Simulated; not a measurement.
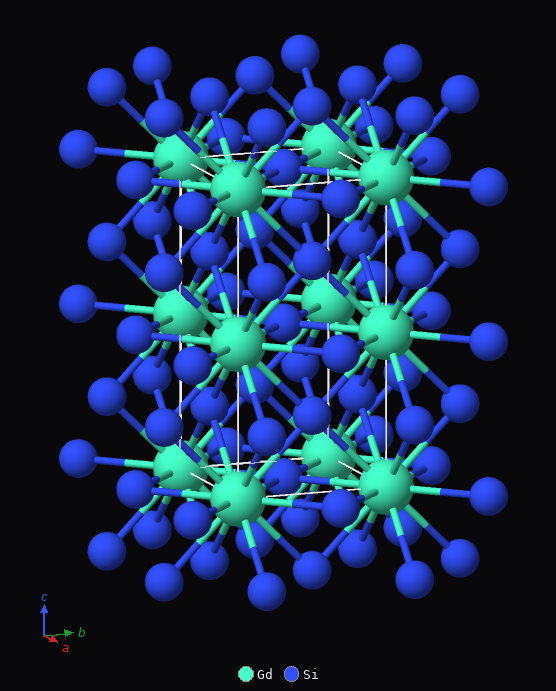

An orthographic ball-and-stick view of the structure, slightly off an axis. The wireframe shows the unit cell. Bonds that leave the box are completed with the atoms at their other ends.

GdSi$_{3}$, a = 4.168 Å, b = 4.168 Å, c = 8.312 Å, α = 90.00°, β = 90.00°, γ = 90.00°. Strictly the space group is P4/mmm (No. 123, within 0.01 Å). It is a distorted form of a primitive cubic structure, space group Pm-3m (No. 221) within 0.25 Å: Cu₃Au (L1₂) type. The structure was taken from a structure type filled with these elements by a generator (whether the compound takes this form wasn't checked). Earlier steps of the study may have refined or changed the cell and positions. The program was used for an electronic-structure calculation on it.

This one geometry was computed with an electronic-structure code (DFT, plane waves, PAW) at four levels of theory: PBE+U (U_eff = 5.00 eV on Gd f), PBE+U (U_eff = 6.00 eV on Gd f), PBE+U (U_eff = 3.00 eV on Gd f) and PBE+U (U_eff = 7.00 eV on Gd f).

> How does the band gap change with the level of theory?

All levels give a metal.

> Collect the results in a table.

| level | cutoff (eV) | k-mesh of the run's cell | gap (eV) | pressure (GPa) | absolute moment (μB/atom) |
| --- | --- | --- | --- | --- | --- |
| PBE+U (U_eff = 5.00 eV on Gd f) | 420 | 8×8×4 | metal | -0.2 | 1.82 |
| PBE+U (U_eff = 6.00 eV on Gd f) | 420 | 8×8×4 | metal | 0.0 | 1.82 |
| PBE+U (U_eff = 3.00 eV on Gd f) | 420 | 8×8×4 | metal | -0.5 | 1.81 |
| PBE+U (U_eff = 7.00 eV on Gd f) | 420 | 8×8×4 | metal | 0.1 | 1.82 |

Gaps are taken on the k-mesh, the band path or extra points of each run.

Cost: 4 timed runs behind this (inputs of 8 atoms) needed 25 s to 2.3 min of wall time each, on 2 threads of Arm Neoverse V2. Launch command: `dft run input.yaml --threads 2 --pin off --max-ram 2662MiB --backend cpu --events-out ev --progress --plain --runs-dir out`. The hosts were shared with other jobs. The program was a development build.
